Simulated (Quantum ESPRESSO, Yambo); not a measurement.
# Quasiparticle gap of Te2Mo (2H monolayer) in Yambo, part 3 of 3

Aim: the G0W0 gap of Te2Mo (2H monolayer) on PBE, step by step.

Quantum ESPRESSO 7.5 and Yambo 5.3.0; PBE and many-body steps on it, plane waves. Known limits of the many-body steps: not at the basis limit; no spin-orbit coupling.

So far. Step 3 (Bands along the symmetry lines): The gap is 1.071 eV, as in the run before at this level. Step 4 (Empty states on the mesh, 6×6×1 mesh, 118 bands): On this mesh the gap is 1.071 eV.

## (6) Screening and self-energy, 6×6×1 mesh, 118 bands, screening to 108.8 eV

Now the one-shot GW correction: screening in the RPA, then the self-energy of the levels asked for.

This step: G0W0 on PBE, plane waves, norm-conserving pseudopotentials.

Contents of gw1.in:

```
HF_and_locXC
gw0
dyson
ppa
em1d
rim_cut
rim_w
RandQpts= 3000000
RandGvec= 100 RL
CUTGeo= "slab z"
RandGvecW= 9 RL
EXXRLvcs= 88 Ry
VXCRLvcs= 352 Ry
Chimod= "HARTREE"
% BndsRnXp
 1 | 118 |
%
NGsBlkXp= 8 Ry
% LongDrXp
 1 | 1 | 0 |
%
% GbndRnge
 1 | 118 |
%
DysSolver= "n"
ExtendOut
PPAPntXp= 27.21138 eV
% QPkrange
 7 | 7 | 30 | 33 |
 1 | 1 | 30 | 33 |
%
```

Run with:

```console
> OMP_NUM_THREADS=2 mpirun -n 4 yambo -F gw1.in -J gw1 -C gw1 > gw1.log
```

The program printed:

```text
 Yambo, version 5.3.0

 [02] CORE Variables Setup
 =========================

  [... cell, symmetries and grids as in the set-up ...]

  [02.05] Energies & Occupations
  ==============================

  [X] === General ===
  [X] Electronic Temperature                        :  0.000000  0.000000 [eV K]
  [X] Bosonic    Temperature                        :  0.000000  0.000000 [eV K]
  [X] Finite Temperature mode                       : no
  [X] El. density                                   :  0.33229E+24 [cm-3]
  [X] Fermi Level                                   :  2.611921 [eV]

  [X] === Gaps and Widths ===
  [X] Conduction Band Min                           :  1.070851 [eV]
  [X] Valence Band Max                              :  0.000000 [eV]
  [X] Filled Bands                                  :  31
  [X] Empty Bands                                   :   32  118
  [X] Direct Gap                                    :  1.070851 [eV]
  [X] Direct Gap localized at k                     :   7
  [X] Indirect Gap                                  :  1.070851 [eV]
  [X] Indirect Gap between kpts                     :   7   7
  [X] Last valence band width                       :  0.683937 [eV]
  [X] 1st conduction band width                     :  1.948567 [eV]

 [03] Transferred momenta grid and indexing
 ==========================================

 IBZ Q-points                                      :   7
 BZ  Q-points                                      :   36

 K/Q-points units:
 rlu = crystal or reduced units; cc = cartesian coordinates; iku = interal k-units

 Q [1]          [rlu]:  0.000000  0.000000  0.000000
 Q [2]          [rlu]:  0.17141E-16  0.16667       0.0000
 Q [3]          [rlu]:  0.34281E-16  0.33333       0.0000
 Q [4]          [rlu]: -0.51422E-16 -0.50000       0.0000
 Q [5]          [rlu]:  0.166667  0.166667  0.000000
 Q [6]          [rlu]:  0.166667  0.333333  0.000000
 Q [7]          [rlu]:  0.333333  0.333333  0.000000

 [04] Coloumb potential Random Integration (RIM)
 ===============================================

 Performing RIM of v_slab

  [04.01] RIM initialization
  ==========================

  * Diagonal components only detected *

  8 x (sBL volume)        :  0.043778 [a.u.]
  sBZ random points       :  3000000
  Points outside the sBZ  :  24000829
  RL volume               :  0.197002 [a.u.]
  Integrated volume       :  0.196995 [a.u.]

  [04.02] RIM integrals
  =====================

  Gamma point sphere radius             :  0.042204 [a.u.]
  Points outside the sphere             :  2398884
  [Int_sBZ(q=0) 1/q^2]*(Vol_sBZ)^(-1/3) =:  7.596807
                                 should be <:  7.795600

  Summary of Coulomb integrals for non-metallic bands |Q|[au] RIM/Bare

  Q [1] 0.100000E-4 0.974499 * Q [2] 0.179743 1.054642
  Q [5] 0.311325 1.038420 * Q [3] 0.359487 1.031535
  Q [6] 0.475556 1.019613 * Q [4] 0.539230 1.015505
  Q [7] 0.622649 1.011610
  Non-periodic chartesian directions : none
  Optical renormalization            :  32.12534 [au]
  Polarizability dimension           : length

 [05] Coloumb potential CutOffslab
 =================================

 Cut directionsZ
 Slab Cutoff:Z
 Symmetry test passed : yes

 [06] Dipoles
 ============

  [06.01] Setup: observables and procedures
  =========================================

  [WARNING] [x,Vnl] slows the Dipoles computation. To neglect it rename the ns.kb_pp file

 [07] Dynamic Dielectric Matrix (PPA)
 ====================================

 [WR./gw1//ndb.pp]---------------------------------------------------------------
  Brillouin Zone Q/K grids (IBZ/BZ)                :    7   36    7   36
  RL vectors                                       :  21041 [WF]
  Coulomb cutoff potential                         : slab z
  Electronic Temperature                           :  0.000000 [K]
  Bosonic    Temperature                           :  0.000000 [K]
  PPA    diel. fun.  energies                      : Perdew, Burke & Ernzerhof(X)+Perdew, Burke & Ernzerhof(C)
  wavefunctions                                    : Perdew, Burke & Ernzerhof(X)+Perdew, Burke & Ernzerhof(C)
  Global Gauge                                     : length
  X matrix size                                    :   443
  X band range                                     :    1  118
  X e/h energy range                               : -1.000000 -1.000000 [eV]
  X Time ordering                                  : R
  X Hxc Kernel                                     : HARTREE
  X Drude frequency                                :  0.000000  0.000000
  X poles                                          :  100.0000 [o/o]
  RL vectors in the sum                            :  21041
  [r,Vnl] included                                 : yes
  Field direction                                  :  0.707107E-5  0.707107E-5   0.00000
  BZ energy Double Grid                            : no
  BZ energy DbGd points                            : 0
  BZ Q point size factor                           : -1.000000
  X Optical Averaged directions                    : none

 [08] Local Exchange-Correlation + Non-Local Fock
 ================================================

 [VXC] Plane waves :  140309
 [EXS] Plane waves :  17477

 QP @ state[ 1 ] K range:  1  1
 QP @ state[ 1 ] b range:   30   33
 QP @ state[ 2 ] K range:   7   7
 QP @ state[ 2 ] b range:   30   33

 [xc] Functional : Perdew, Burke & Ernzerhof(X)+Perdew, Burke & Ernzerhof(C)
 [xc] LIBXC used to calculate xc functional
  PP Number of Atomic Species                      :  2
  NLCC RL compoments                               :  140309
  PP Number of Atomic Species                      :  2
  NLCC RL compoments                               :  140309

 [xc] E_xc :  -48.77650 [Ha]
      E_xc :  -97.55300 [Ry]

  Local XC kind (lXC) : Perdew, Burke & Ernzerhof(X)+Perdew, Burke & Ernzerhof(C)
  Non-Local XC kind (nlXC) : Hartree-Fock

  Corrections @ K [1] :  [eV]
 <30|nlXC|30> = -17.49067 -0.90468E-17 <30|lXC|30> = -16.55198 -0.18882E-15
 <31|nlXC|31> = -15.90860 -0.10500E-17 <31|lXC|31> = -15.07956  0.000000
 <32|nlXC|32> = -10.92094  0.46864E-17 <32|lXC|32> = -14.99673  0.000000
 <33|nlXC|33> = -10.92092  0.16094E-17 <33|lXC|33> = -14.99673  0.000000

  Corrections @ K [7] :  [eV]
 <30|nlXC|30> = -16.77268  0.10300E-16 <30|lXC|30> = -14.57315 -0.23602E-15
 <31|nlXC|31> = -16.11258 -0.15504E-16 <31|lXC|31> = -15.90065 -0.32453E-16
 <32|nlXC|32> = -12.90936  0.20476E-17 <32|lXC|32> = -16.95450  0.000000
 <33|nlXC|33> = -10.88257  0.79028E-19 <33|lXC|33> = -15.05192  0.000000

  [08.01] Hartree-Fock occupations report
  =======================================

  [Hartree-Fock] === General ===
  [Hartree-Fock] Electronic Temperature             :  0.000000  0.000000 [eV K]
  [Hartree-Fock] Bosonic    Temperature             :  0.000000  0.000000 [eV K]
  [Hartree-Fock] Finite Temperature mode            : no
  [Hartree-Fock] El. density                        :  0.33229E+24 [cm-3]
  [Hartree-Fock] Fermi Level                        :  2.611921 [eV]

  [Hartree-Fock] === Gaps and Widths ===
  [Hartree-Fock] Conduction Band Min                :  1.300823 [eV]
  [Hartree-Fock] Valence Band Max                   : -0.211933 [eV]
  [Hartree-Fock] Filled Bands                       :  31
  [Hartree-Fock] Empty Bands                        :   32  118
  [Hartree-Fock] Direct Gap                         :  1.708304 [eV]
  [Hartree-Fock] Direct Gap localized at k          :   4
  [Hartree-Fock] Indirect Gap                       :  1.512757 [eV]
  [Hartree-Fock] Indirect Gap between kpts          :   7   5
  [Hartree-Fock] Last valence band width            :  1.066885 [eV]
  [Hartree-Fock] 1st conduction band width          :  5.794388 [eV]

 [09] Dyson equation: Newton solver
 ==================================

  [09.01] RIM-W interpolation
  ===========================

  [WARNING] RIM-W works only for 2D semiconductors with slab cutoff
  Found compatible q grid: 2D
  q_min[ 1 ]:  0.16667      0.54052E-11   0.0000     [rlu]
   0.166667  0.083333  0.000000 [iku]
  q_min[ 2 ]:  0.17141E-16  0.16667       0.0000     [rlu]
  -0.16218E-10  0.16667       0.0000     [iku]
  G-vectors :   9
  G-vectors loaded:   63
  Number of interpolated frequencies:  2

  Evaluating coefficients q = 0
  Evaluating coefficients q = 0

  [09.02] RIM-W integrals
  =======================

  8 x (sBL volume)        :  0.043778 [a.u.]
  sBZ random points       :  3000000
  Points outside the sBZ  :  24000829
  RL volume               :  0.197002 [a.u.]
  Integrated volume       :  0.196995 [a.u.]

  [09.03] RIM integrals
  =====================

  Comparison between head Wc = W - v averages: < Wc > [au] RIM-W/RIM

   < -Wc [Q = 1] > 0.426559E-1 0.834012E-4 * < -Wc [Q = 2] > 0.005466 0.005283
   < -Wc [Q = 3] > 0.976618E-3 0.958171E-3 * < -Wc [Q = 4] > 0.333325E-3 0.329957E-3
   < -Wc [Q = 5] > 0.001417 0.001383 * < -Wc [Q = 6] > 0.469355E-3 0.464231E-3
   < -Wc [Q = 7] > 0.225575E-3 0.224088E-3

  Comparison between head Wc = W - v averages: < Wc > [au] RIM-W/RIM

   < -Wc [G = 1,G`=0] > 0.426559E-1 0.834012E-4 * < -Wc [G = 2,G`=0] >-0.002482 0.000000
   < -Wc [G = 3,G`=0] >-0.002482 0.000000 * < -Wc [G = 4,G`=0] >-0.370841E-4  0.00000
   < -Wc [G = 5,G`=0] >-0.370841E-4  0.00000 * < -Wc [G = 6,G`=0] > 0.180420E-3  0.00000
   < -Wc [G = 7,G`=0] > 0.180420E-3  0.00000 * < -Wc [G = 8,G`=0] >-0.189263E-4  0.00000
   < -Wc [G = 9,G`=0] >-0.189263E-4  0.00000

 [10] G0W0 (W PPA)
 =================

 [  GW  ] Bands range     :    1  118
 [GW/PPA] G damping       :  0.100000 [eV]

 QP @ state[ 1 ] K range:  1  1
 QP @ state[ 1 ] b range:   30   33
 QP @ state[ 2 ] K range:   7   7
 QP @ state[ 2 ] b range:   30   33

  Sc/G bands                                       :    1  118
  Sc/G damping                                     :  0.100000 ev
  Sc bands terminator                              : no
  Sx RL components                                 :  17477

  QP @ state[ 1 ] K range                          :  1  1
  QP @ state[ 1 ] b range                          :   30   33
  QP @ state[ 2 ] K range                          :   7   7
  QP @ state[ 2 ] b range                          :   30   33
  GF energies kind                                 : Perdew, Burke & Ernzerhof(X)+Perdew, Burke & Ernzerhof(C)
  GF WF`s kind                                     : Perdew, Burke & Ernzerhof(X)+Perdew, Burke & Ernzerhof(C)
  Xs energies kind                                 : Perdew, Burke & Ernzerhof(X)+Perdew, Burke & Ernzerhof(C)
  Xs WF`s kind                                     : Perdew, Burke & Ernzerhof(X)+Perdew, Burke & Ernzerhof(C)

 [14] Game Over & Game summary
```

This step gave:

- G0W0 gap on the points computed: 1.747 eV
- starting gap on the mesh: 1.071 eV
- k of the valence top: 0.3333, 0.3333, 0
- k of the conduction bottom: 0.3333, 0.3333, 0
- least direct G0W0 gap on the computed points: 1.747 eV
- Z at the valence top: 0.7210
- Z at the conduction bottom: 0.7147

The gap on the mesh goes from 1.07 eV to 1.75 eV, a correction of +0.68 eV.

Limits: finite bands, cutoff and mesh; no spin-orbit coupling. v1 is the top filled band, c1 the lowest empty one. The levels before and after the correction (eV, zero at the valence-band top of each column):

```csv
,conduction bottom,valence top
Kohn-Sham,1.07,0.00
G0W0,1.75,0.00
```

```csv
,level,energy (eV)
Kohn-Sham,(0.333 0.333 0) v2,-1.727
Kohn-Sham,(0.333 0.333 0) v1,0.000
Kohn-Sham,(0.333 0.333 0) c1,1.071
Kohn-Sham,(0.333 0.333 0) c2,1.871
G0W0,(0.333 0.333 0) v2,-2.124
G0W0,(0.333 0.333 0) v1,0.000
G0W0,(0.333 0.333 0) c1,1.747
G0W0,(0.333 0.333 0) c2,2.435
```

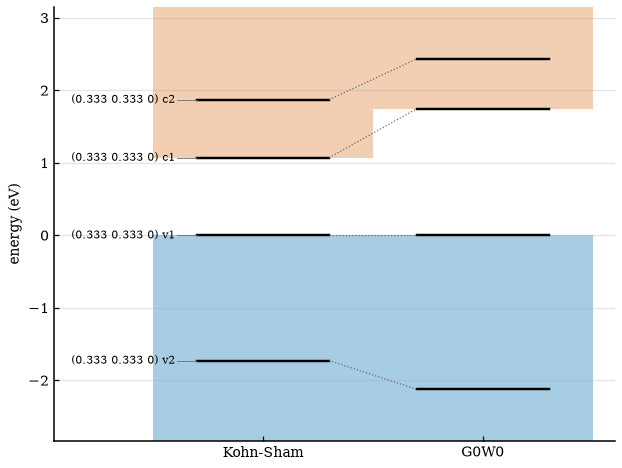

Levels before and after the correction. Shaded: valence and conduction bands.

## (7) Where the time went

Times are wall times on the hardware named with each run, good to a factor of about two.

```csv
step,time,memory (GiB)
ground state,41 s,1.5
bands along the symmetry lines,9.2 s,1.2
empty states on the mesh,26 s,1.2
```

## (8) Results

| Property | Result |
| --- | --- |
| PBE gap | 1.07 eV, direct |
| G0W0 gap on the mesh | 1.75 eV |
| GW settings | 6×6×1 mesh, 118 bands, screening to 108.8 eV, Godby-Needs plasmon pole |
| known limits | not at the basis limit; no spin-orbit coupling |

What this shows: G0W0 moves the gap on the mesh from 1.07 eV to 1.75 eV (+0.68 eV), with Z of 0.72 and 0.71 at the edges. Only 2 of the mesh's irreducible points were corrected, so a valley elsewhere could overtake. The dearest step here is «screening and self-energy». Against experiment, by G0W0@PBE: the direct gap of 1.75 eV lies +0.57 eV from the measured 1.175 eV (exciton, 4 K, encapsulated, 2019); the direct gap of 1.75 eV lies +0.39 eV from the measured 1.352 ± 0.003 eV (electronic, 4 K, encapsulated, 2019); the gap of 1.75 eV lies −0.15 eV from the measured 1.9 eV (electronic, 9 K, on HOPG, 2023); the direct gap of 1.75 eV lies +0.65 eV from the measured 1.1 eV (exciton, 300 K, on SiO2/Si, 2016). An exciton line or allowed optical edge lies below the quasiparticle gap by the binding energy; a forbidden edge can push the onset above it. The computed sheet is free-standing; a substrate or cover screens it further and lowers both gap and binding, while the exciton line moves little. The calculation has static nuclei and no excitons; a measured gap holds zero-point and thermal motion, which mostly lowers it. With atoms this heavy the missing spin-orbit coupling can matter too. Bands and cutoff are finite, so the gap is not at the basis limit. The miss can reach some tenths of an eV and take either sign; the mesh is an error of its own. In the G0W0 run levels were corrected at 2 k points alone, so a gap called «on the mesh» is the least over those, and an edge elsewhere would be missed.

[Paths, hosts, dates, memory and timing lines, banners, echoed tables and standing remarks are left out of the program output.]

[Logs are printed without paths, hosts, clocks, repeated set-up lines and the standing remarks that a program may print on its own settings, such as how far it seeks lower states.]

[Runs of the session that timed out or met a known fault of the program may be left out.]

[Hosts, paths, dates, database ids (printed as entryN), source tags and the programs' standing remarks are cut or masked in the printed files.]
